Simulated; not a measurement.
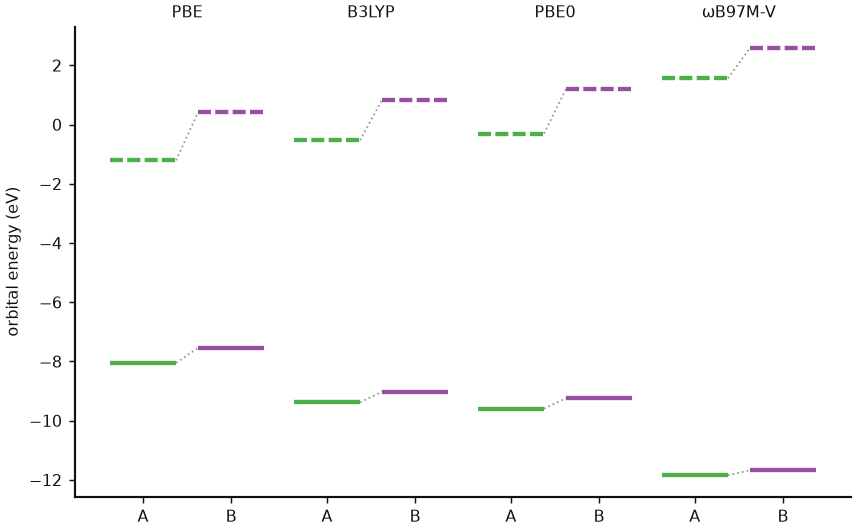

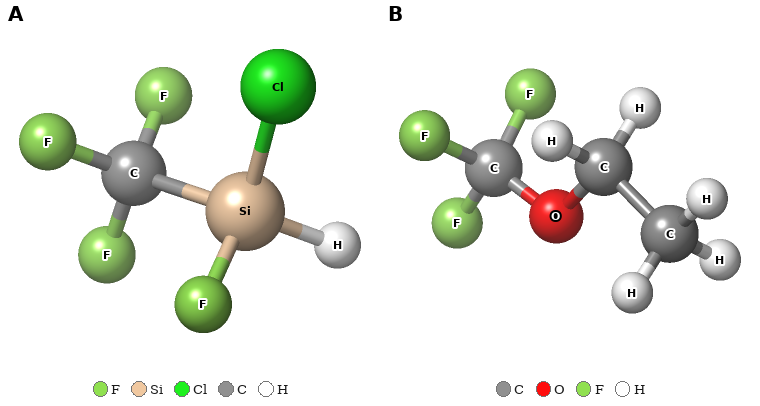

One change: A, CHClF₄Si (SMILES F[Si@H](Cl)C(F)(F)F), becomes B, C₃H₅F₃O (SMILES CCOC(F)(F)F). SiHClF (bound through Si) on C is replaced by C₂H₅O (bound through O). HOMO (solid) and LUMO (dashed) computed in def2-TZVPP at PBE0-D4/def2-TZVP geometries, both minima by their frequencies, gas phase. Empty levels above zero depend strongly on the basis.

What does the change do to HOMO and LUMO?

PBE: the HOMO rises by 0.51 eV, the LUMO rises by 1.62 eV, and the separation goes from 6.84 to 7.96 eV. B3LYP: the HOMO rises by 0.36 eV, the LUMO rises by 1.36 eV, and the separation goes from 8.85 to 9.86 eV. PBE0: the HOMO rises by 0.35 eV, the LUMO rises by 1.51 eV, and the separation goes from 9.29 to 10.45 eV. ωB97M-V: the HOMO rises by 0.17 eV, the LUMO rises by 1.02 eV, and the separation goes from 13.41 to 14.26 eV.

Do the functionals agree on the effect?

They agree on the direction for both levels; the HOMO shift lies between 0.17 and 0.51 eV and the LUMO shift between 1.02 and 1.62 eV, while the separations themselves differ by up to 6.6 eV between functionals.

Caveats: one conformer of each flexible molecule.
